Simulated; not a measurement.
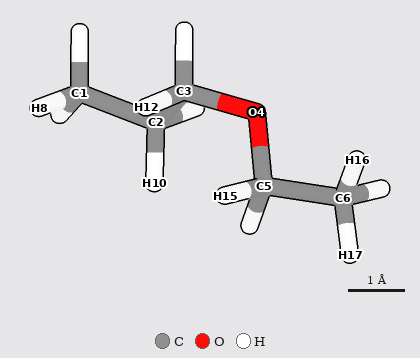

Figure 1. The structure as given in the input (stick view, seen at a tilt; atoms are numbered from 1 in the order of the input). Bond lengths as drawn: C–C 1.51 to 1.52 Å, C–H 1.09 to 1.10 Å and C–O 1.41 Å.

## Single-point calculation of C5H12O

System: C5H12O, SMILES CCCOCC.
Method: B3LYP/6-31G*, RKS.

The geometry comes from this level: PBE0-D4/def2-TZVP.

Input file
```yaml
basis:
  gaussian: {orbitals: "6-31G*"}
crystal:
  periodic: [false, false, false]
  atoms:
    - {symbol: C, position_ang: [-1.699380, -0.804050, 2.147500]}
    - {symbol: C, position_ang: [-0.505310, -0.720040, 1.212530]}
    - {symbol: C, position_ang: [-0.915200, -0.253020, -0.173420]}
    - {symbol: O, position_ang: [0.128410, -0.249130, -1.114870]}
    - {symbol: C, position_ang: [1.036530, 0.814610, -0.967920]}
    - {symbol: C, position_ang: [2.003410, 0.782220, -2.124230]}
    - {symbol: H, position_ang: [-2.451980, -1.500170, 1.766530]}
    - {symbol: H, position_ang: [-2.181890, 0.170500, 2.264170]}
    - {symbol: H, position_ang: [-1.404650, -1.146980, 3.141150]}
    - {symbol: H, position_ang: [0.242020, -0.039470, 1.631830]}
    - {symbol: H, position_ang: [-0.023740, -1.698480, 1.119090]}
    - {symbol: H, position_ang: [-1.370400, 0.748920, -0.110820]}
    - {symbol: H, position_ang: [-1.676130, -0.930070, -0.573880]}
    - {symbol: H, position_ang: [1.583010, 0.736090, -0.017410]}
    - {symbol: H, position_ang: [0.488160, 1.769910, -0.948680]}
    - {symbol: H, position_ang: [1.471420, 0.882260, -3.072250]}
    - {symbol: H, position_ang: [2.724160, 1.598770, -2.041480]}
    - {symbol: H, position_ang: [2.551580, -0.161880, -2.137820]}
hamiltonian: {xc: {name: B3LYP}}
accuracy: high
output: {orbitals: {seedname: orbitals}}
```

Run on 1 thread of Arm Neoverse V2, 24 GiB of memory available, shared host.

Run as:
```bash
dft run job.yaml --threads 1 --pin off --max-ram 3480MiB --events-out events.jsonl --progress --plain --runs-dir runs
```

Output
```
Functional definition: B3LYP
  name "B3LYP"
  parameter a0 = 0.2
  parameter ax = 0.72
  parameter ac = 0.81
  exchange = (1 - a0 - ax)*slater_x + ax*b88_x + a0*exact_x
  correlation = (1 - ac)*vwn_rpa_c + ac*lyp_c
2856 factors; integrals over basis functions are off by at most 1.5e-8 eV
mean field evaluation 1: about -7418.4052 eV, gradient 6.3e1 eV
mean field evaluation 2: about -7415.1643 eV, gradient 7.3e1 eV
mean field evaluation 4: about -7427.7256 eV, gradient 3.7e0 eV
mean field evaluation 8: about -7428.0084 eV, gradient 2.3e-1 eV
mean field evaluation 16: about -7428.0085 eV, gradient 4.0e-5 eV
mean field -7428.00854881 eV, -272.9742792838 hartree, gradient 3.7e-8 eV, S^2 0.000000; 0 other end points of the search recorded, 0 dependent functions left out
reference -7428.00859256 eV, -272.9742808915 hartree; 25, 25 occupied and 89, 89 virtual orbitals, 2856 factors
Total energy: -7428.00859256 eV, -272.9742808915 hartree
```

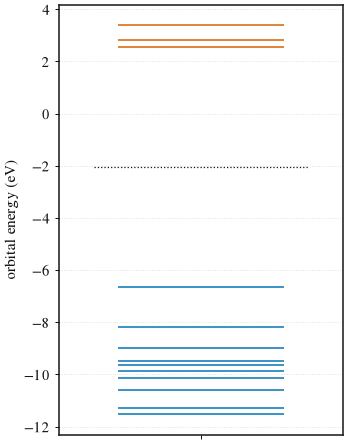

Figure 2. Orbital energies near the frontier; the dotted line parts filled from empty levels, and levels within 0.02 eV of each other stand side by side. Highest filled −6.67 eV, lowest empty 2.55 eV, 9.22 eV apart.

Summary

```json
{"quantity": "outcome", "value": "converged"}
{"quantity": "total energy", "value": "−272.974281 hartree"}
{"quantity": "basis functions", "value": "114"}
{"quantity": "SCF solution under orbital rotations", "value": "stable"}
{"quantity": "HOMO", "value": "−6.67 eV"}
{"quantity": "LUMO", "value": "2.55 eV"}
{"quantity": "wall time", "value": "16 s"}
{"quantity": "peak memory", "value": "0.48 GiB"}
```
